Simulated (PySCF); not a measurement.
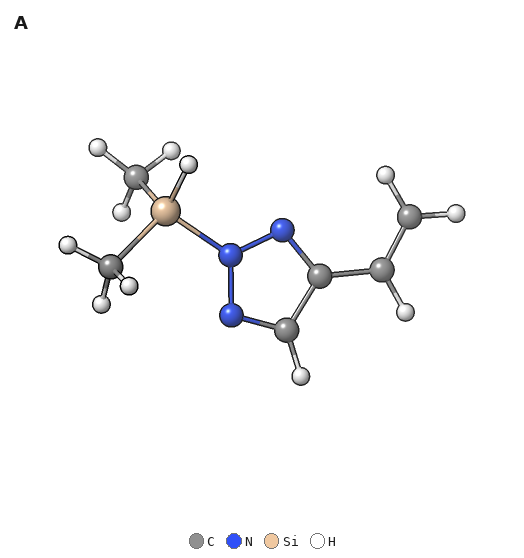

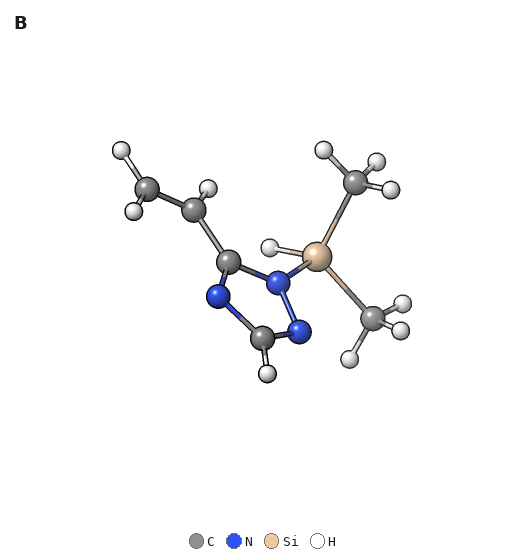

2 stationary structures of one formula. Geometries: GFN2-xTB. Electronic energies: PBE0/pcSseg-1 (PySCF 2.14.0), without zero-point energy. No frequency run is at hand to confirm each as a minimum. Each is one conformer, not always the lowest.

Question: Are they conformers, stereoisomers or constitutional isomers?

Answer: They are constitutional isomers of C6H11N3Si: A `C=Cc1cnn([SiH](C)C)n1`, B `C=Cc1ncnn1[SiH](C)C`.

Question: Rank them by energy, lowest first.

Answer: B is lowest; A lies 13.8 kcal/mol above it.

The geometry is semi-empirical. Around Si such bond lengths and angles can be off by a tenth of an ångström or more and by several degrees, and values that hang on the shape move with them.

Timing: of two timed runs behind this (PBE0/pcSseg-1 NMR shielding; inputs of 21 atoms), the shorter needed 42 s of wall time and the longer 64 s, on one thread of Arm Neoverse V1 or Arm Neoverse V2. The hosts were shared with other jobs, which can slow a run.
